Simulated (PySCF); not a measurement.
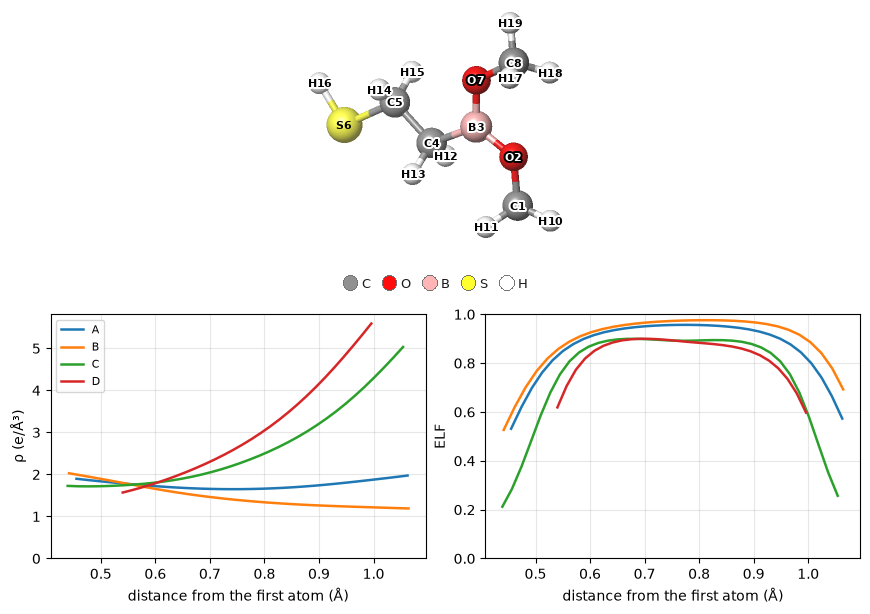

Figure 1: C4H11BO2S. Electron density and ELF along straight lines between neighbouring atoms. The curves leave out the atomic cores. The structure is drawn too.

Geometry: GFN2-xTB.

Computed with PySCF, PBE0/def2-SVPD, SCF density, gas phase.

```xyz
19

C    -1.5524   -2.1612    0.1170
O    -1.5870   -0.7595    0.2141
B    -0.4809    0.0310    0.1970
C     1.0148   -0.5362    0.0508
C     2.0726    0.5520    0.0677
S     3.7437   -0.1886   -0.1515
O    -0.6422    1.3671    0.3079
C    -1.9166    1.9643    0.4293
H    -1.0116   -2.5990    0.9601
H    -2.5844   -2.5133    0.1269
H    -1.0707   -2.4796   -0.8109
H     1.2259   -1.2470    0.8544
H     1.1048   -1.1003   -0.8819
H     1.9148    1.2584   -0.7451
H     2.0682    1.0840    1.0173
H     4.4154    0.9598   -0.1041
H    -2.4383    1.9375   -0.5300
H    -2.5232    1.4402    1.1700
H    -1.7628    2.9997    0.7341
```

Which curve belongs to which contact (B–O, C–B, C–C and C–O)? The first atom named is at distance zero.

Curve A: C–C (1.52 Å): the density is about 1.7 e/Å³ at the midpoint; the ELF peaks at about 0.95 between the atoms (localised, covalent bonding). Curve B: C–B (1.61 Å): ρ is about 1.3 e/Å³ halfway; the ELF peaks at about 1 between the atoms, as expected for a covalent bond. Curve C: C–O (1.41 Å): ρ is about 2.1 e/Å³ halfway, with its minimum of 1.7 e/Å³ about 0.5 Å from C; the ELF peaks at about 0.90 between the atoms (a shared but strongly polarised pair). Curve D: B–O (1.35 Å): ρ at the midpoint is about 2.2 e/Å³; the ELF peaks at about 0.90 between the atoms: a short, strongly polar bond.

The TDDFT PBE0/def2-SVPD run behind this (19 atoms in its input) took 2 min (wall time) on one thread of Arm Neoverse N1, with a peak memory of 1 GiB. The host was shared, so the time is rough.
